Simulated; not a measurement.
## Single-point calculation of GdCu₂Si₂

System: GdCu₂Si₂ (5 atoms in the cell).
Method: DFT PBE, scalar-relativistic, plane waves, PAW.

The run did not end well. It belongs to a series of runs on one base structure; here: all atoms moved at random (sigma 0.1 Å), cell strained at random (1 %). Figures and captions count atoms from 1; the log counts them from 0 in places.

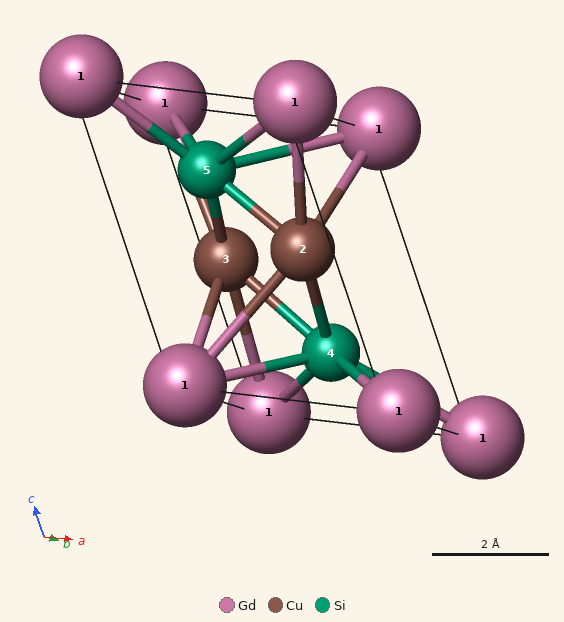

Figure 1. The input geometry (ball-and-stick view of the cell of the calculation, set on other vectors, seen at an oblique angle; atoms are numbered from 1 in the order of the input).

Input
```yaml
crystal:
  lattice:
    - [-1.9819239393, 2.0225676374, 4.971783799]
    - [2.0390744069, -2.0749088028, 5.0158374017]
    - [1.9893212105, 2.0823060741, -4.9928430968]
  atoms:
    - { symbol: Gd, position: [0.0183905943, -0.0510245833, -0.0239729666], spin: 7.65 }
    - { symbol: Cu, position: [0.7114599999, 0.2299855323, 0.467761211] }
    - { symbol: Cu, position: [0.230975976, 0.7961131744, 0.5156919787] }
    - { symbol: Si, position: [0.4224688282, 0.4055488508, 0.0403271655] }
    - { symbol: Si, position: [0.6167046016, 0.6193770258, 0.0001926115] }
basis:
  ecutwfc: 420
  ecutrho_ratio: 4
kpoints:
  mp_grid: { grid: [10, 10, 10] }
hamiltonian:
  xc: pbe
scf:
  occupations: { method: gaussian, width: 0.05 }
output:
  forces: true
  stress: true
  eigenvalues: true
  populations: true
magnetization:
  spin_polarized: true
```

Launched with:
```bash
dft run input.yaml --threads 4 --pin off --max-ram 8192MiB --backend cpu --events-out ev --progress --plain --runs-dir out
```

The program's output
```
basis.fft_grid_basis auto: the FFT boxes are laid along the combinations [[1, 0, 1], [0, 1, 1], [-1, 0, 0]] of the cell's own vectors, 4.105, 4.028 and 5.722 Å long. The dense box has 30×27×40 points. Along the cell's own vectors, as sized, it would have 40×40×40, 1.98 times as many. basis.fft_grid_basis: typed keeps the cell's own vectors: state it where this run's energies or levels are differenced outside the engine with another run's, or held beside a run that keeps those vectors.
Gd: projections on atomic orbitals take those of the free atom [Kr 4d10] 4f7 5s2 5p6 5d1 6s2, of charge +0.00 (hamiltonian.pseudopotentials.projection_atoms); the dataset's partial waves leave at most 2.5e-4 of an orbital's norm unspanned inside its sphere
Engine: dft, aarch64-unknown-linux-gnu
Pseudopotentials: kind: paw
Pseudopotential: Gd, paw, valence charge 18, recommended cutoff 420 eV (normal), Gd.paw
Pseudopotential: Cu, paw, valence charge 19, recommended cutoff 420 eV (normal), Cu.paw
Pseudopotential: Si, paw, valence charge 4, recommended cutoff 420 eV (normal), Si.paw
Functional definition: PBE
  parameter kappa = 0.804
  parameter beta = 0.06672455060314922
  exchange = pbe_x(kappa = kappa, mu = beta*pi^2/3)
  correlation = pbe_c(beta = beta)
Crystal: 5 atoms, lattice volume = 82.573 Å³
Basis set: ecut = 420 eV, 1641 PW (Γ), FFT grids on a1+a3, a2+a3, −a1, exchange–correlation on 60×54×80 points (8 copies of the dense FFT grid, shifted against one another)
Bands: 43, of which v1, the nominal top of the filled ones, is band 32 counted from 1 (31 counted from 0)
Symmetry: 1 space group operations
Space group: P1 (ITA 1), of the structure as read, at distance tolerance 4.4e-5 Å
Magnetic group: BNS 1.1 (UNI 1), of the structure as read, at distance tolerance 4.4e-5 Å
k-points: 504 of 1000 (time reversal used)
Non-local potential: Gd, projectors of the file, l = 0: 3, l = 1: 2, l = 2: 2, l = 3: 3
Non-local potential: Cu, projectors of the file, l = 0: 3, l = 1: 2, l = 2: 3, l = 3: 1
Non-local potential: Si, projectors of the file, l = 0: 2, l = 1: 2, l = 2: 2
PAW form: soft (Blöchl's): semilocal exchange-correlation on the pseudo side does not see the compensation charge
PAW one-centre angular grid: Gd, 590 points (default); XC on 64 Gauss nodes
PAW one-centre angular grid: Cu, 590 points (default); XC on 64 Gauss nodes
PAW one-centre angular grid: Si, 110 points (default); XC on 64 Gauss nodes
Initial density: superposition of atomic densities (chi_scale 0.1, normalization cell, long waves kept (reshape's long-wave potential 0.00 eV rms))
Starting moments: Σ|m| = 7.65 μB on 1 of 5 sites
Initial wavefunctions: pseudopotential atomic-orbital guess
Functional: x = pbe(κ = 0.804, μ = 0.2195149727645171), c = pbe(β = 0.06672455060314922)
SCF iter   1: F=—  HF=-23876.282169 eV  |F-HF|=—  |Δ(HF+E_count)|=         —  Δρ=3.38e-1 (↑3.38e-1 ↓3.33e-1)  dr2=3.45e2  dr2_m=2.65e-2  M=7.125 μB ∫|m|=7.390 μB  β_m=0.30  ethr=3.10e-3  ⟨swp⟩=6.7  Hψ=172479  notcnv=0  defer=1
Mixer restart at iter 1: flushing history
preconditioner: auto → Kerker (q_TF=auto, 2.615 Å⁻¹)  [metal: Δε(μ)=0.000 eV  Ē_g=8.074 eV  σ=0.050 eV  W_gap=0.00  n_scr=32 (ndim 8)  ℏωp=27.7 eV  f_vac=0.000  D(μ)=4.26/eV (n_scr^D=32)]
spin=Collinear: Kerker preconditioning applied to the charge; magnetization (m = ρ↑ − ρ↓) channel mixes plain (no charge-response kernel on spin).
SCF iter   2: F=—  HF=-23871.952887 eV  |F-HF|=—  |Δ(HF+E_count)|=    4.33e0  Δρ=1.50e-1 (↑1.50e-1 ↓1.50e-1)  dr2=3.58e1  dr2_m=7.72e-2  M=6.892 μB ∫|m|=6.991 μB  β_m=0.25  ethr=3.10e-3  ⟨swp⟩=4.0  Hψ=146688  notcnv=0  defer=2913
SCF iter   3: F=—  HF=-23857.668600 eV  |F-HF|=—  |Δ(HF+E_count)|=    1.43e1  Δρ=5.51e-2 (↑5.38e-2 ↓5.51e-2)  dr2=4.22e0  dr2_m=6.34e-2  M=6.880 μB ∫|m|=7.004 μB  β_m=0.41  ethr=3.10e-3  ⟨swp⟩=3.0  Hψ=116709  notcnv=0  defer=3235
SCF iter   4: F=—  HF=-23856.690757 eV  |F-HF|=—  |Δ(HF+E_count)|=   9.78e-1  Δρ=2.36e-2 (↑2.22e-2 ↓2.36e-2)  dr2=2.12e0  dr2_m=3.02e-2  M=6.876 μB ∫|m|=7.027 μB  β_m=0.63  ethr=3.10e-3  ⟨swp⟩=3.0  Hψ=97674  notcnv=0  defer=3538
SCF iter   5: F=—  HF=-23856.996362 eV  |F-HF|=—  |Δ(HF+E_count)|=   3.06e-1  Δρ=3.12e-2 (↑3.08e-2 ↓3.12e-2)  dr2=1.99e0  dr2_m=1.12e-2  M=6.942 μB ∫|m|=7.078 μB  β_m=0.46  ethr=3.10e-3  ⟨swp⟩=2.1  Hψ=77338  notcnv=0  defer=3464
SCF iter   6: F=—  HF=-23856.987144 eV  |F-HF|=—  |Δ(HF+E_count)|=   9.22e-3  Δρ=2.94e-2 (↑2.90e-2 ↓2.94e-2)  dr2=1.99e0  dr2_m=6.53e-3  M=6.961 μB ∫|m|=7.095 μB  β_m=0.61  ethr=3.10e-3  ⟨swp⟩=2.0  Hψ=57793  notcnv=0  defer=3449
SCF iter   7: F=—  HF=-23856.785430 eV  |F-HF|=—  |Δ(HF+E_count)|=   2.02e-1  Δρ=1.51e-2 (↑1.50e-2 ↓1.51e-2)  dr2=6.74e-1  dr2_m=8.70e-4  M=6.982 μB ∫|m|=7.123 μB  β_m=0.68  ethr=3.10e-3  ⟨swp⟩=2.0  Hψ=50676  notcnv=0  defer=3451
SCF iter   8: F=—  HF=-23856.713725 eV  |F-HF|=—  |Δ(HF+E_count)|=   7.17e-2  Δρ=7.51e-3 (↑7.47e-3 ↓7.51e-3)  dr2=1.87e-1  dr2_m=6.38e-4  M=6.983 μB ∫|m|=7.134 μB  β_m=0.61  ethr=1.05e-3  ⟨swp⟩=2.0  Hψ=58598  notcnv=0  defer=3708
SCF iter   9: F=—  HF=-23856.694030 eV  |F-HF|=—  |Δ(HF+E_count)|=   1.97e-2  Δρ=3.81e-3 (↑3.73e-3 ↓3.81e-3)  dr2=6.12e-2  dr2_m=9.36e-5  M=6.984 μB ∫|m|=7.140 μB  β_m=0.62  ethr=2.92e-4  ⟨swp⟩=2.0  Hψ=50259  notcnv=0  defer=3704
SCF iter  10: F=—  HF=-23856.684702 eV  |F-HF|=—  |Δ(HF+E_count)|=   9.33e-3  Δρ=6.88e-4 (↑6.77e-4 ↓6.88e-4)  dr2=1.65e-3  dr2_m=3.38e-6  M=6.979 μB ∫|m|=7.143 μB  β_m=0.73  ethr=9.56e-5  ⟨swp⟩=2.3  Hψ=58359  notcnv=0  defer=3704
SCF iter  11: F=—  HF=-23856.684561 eV  |F-HF|=—  |Δ(HF+E_count)|=   1.41e-4  Δρ=1.17e-4 (↑9.24e-5 ↓1.17e-4)  dr2=2.68e-5  dr2_m=2.75e-6  M=6.977 μB ∫|m|=7.142 μB  β_m=0.87  ethr=2.58e-6  ⟨swp⟩=2.2  Hψ=68492  notcnv=0  defer=3664
SCF iter  12: F=—  HF=-23856.684589 eV  |F-HF|=—  |Δ(HF+E_count)|=   2.82e-5  Δρ=1.33e-4 (↑1.33e-4 ↓1.33e-4)  dr2=3.92e-5  dr2_m=2.51e-7  M=6.976 μB ∫|m|=7.141 μB  β_m=0.93  ethr=4.18e-8  ⟨swp⟩=2.0  Hψ=67603  notcnv=0  defer=3664
SCF iter  13: F=—  HF=-23856.684588 eV  |F-HF|=—  |Δ(HF+E_count)|=   9.91e-7  Δρ=1.09e-4 (↑1.08e-4 ↓1.09e-4)  dr2=2.77e-5  dr2_m=1.37e-8  M=6.976 μB ∫|m|=7.141 μB  β_m=0.69  ethr=4.18e-8  ⟨swp⟩=2.0  Hψ=71586  notcnv=0  defer=3664
SCF iter  14: F=—  HF=-23856.684584 eV  |F-HF|=—  |Δ(HF+E_count)|=   3.94e-6  Δρ=4.59e-5 (↑4.59e-5 ↓4.57e-5)  dr2=5.03e-6  dr2_m=1.53e-9  M=6.976 μB ∫|m|=7.141 μB  β_m=0.85  ethr=4.18e-8  ⟨swp⟩=2.2  Hψ=50232  notcnv=0  defer=3664
SCF iter  15: F=—  HF=-23856.684584 eV  |F-HF|=—  |Δ(HF+E_count)|=   2.73e-7  Δρ=3.11e-5 (↑3.11e-5 ↓3.06e-5)  dr2=2.05e-6  dr2_m=2.80e-10  M=6.976 μB ∫|m|=7.141 μB  β_m=0.60  ethr=7.86e-9  ⟨swp⟩=2.0  Hψ=57578  notcnv=0  defer=3664
SCF iter  16: F=—  HF=-23856.684583 eV  |F-HF|=—  |Δ(HF+E_count)|=   3.88e-7  Δρ=6.09e-6 (↑6.09e-6 ↓5.93e-6)  dr2=8.70e-8  dr2_m=9.14e-11  M=6.976 μB ∫|m|=7.141 μB  β_m=0.66  ethr=3.20e-9  ⟨swp⟩=2.0  Hψ=54220  notcnv=0  defer=3664
SCF iter  17: F=-23856.684583 eV  HF=-23856.684583 eV  |F-HF|=3.23e-8  |Δ(HF+E_count)|=   4.88e-9  Δρ=3.77e-6 (↑3.12e-6 ↓3.77e-6)  dr2=3.34e-8  dr2_m=5.38e-10  M=6.976 μB ∫|m|=7.141 μB  ethr=1.36e-10  ⟨swp⟩=10.3  Hψ=198059  notcnv=0
SCF 1 converged in 17 iterations: F = -23856.684583 eV  dr2 = 3.34e-8
```

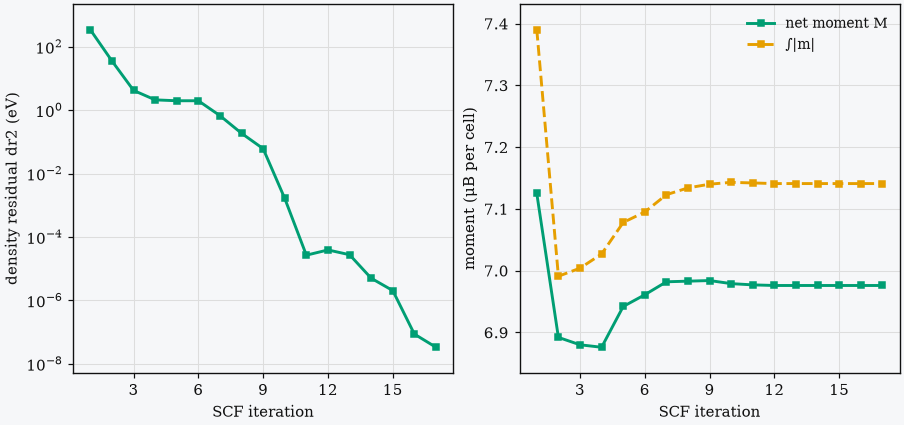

Figure 2. Convergence of the self-consistent field: density residual dr2 and magnetic moment against the SCF iteration. The run ended after 17 iterations. The net moment goes from 7.1 to 7.0 μB per cell.

```
  greatest PAW one-centre occupation: 1.000 electrons in one spin orbital (limit 2), on the Cu atom at site 2 (counted from 0), in its partial waves of l = 0
```

Outcome

```csv
quantity,value
outcome,stopped at the time limit
space group (tolerance 0.01 Å),P1 (1)
hardware,"4 threads of Arm Neoverse V2, 24 GiB of memory available, shared host"
wall time,3.1 min (CPU time 12 min)
peak memory,2.3 GiB
```

Diagnosis

The run was cut off by its time limit, so the output is incomplete.
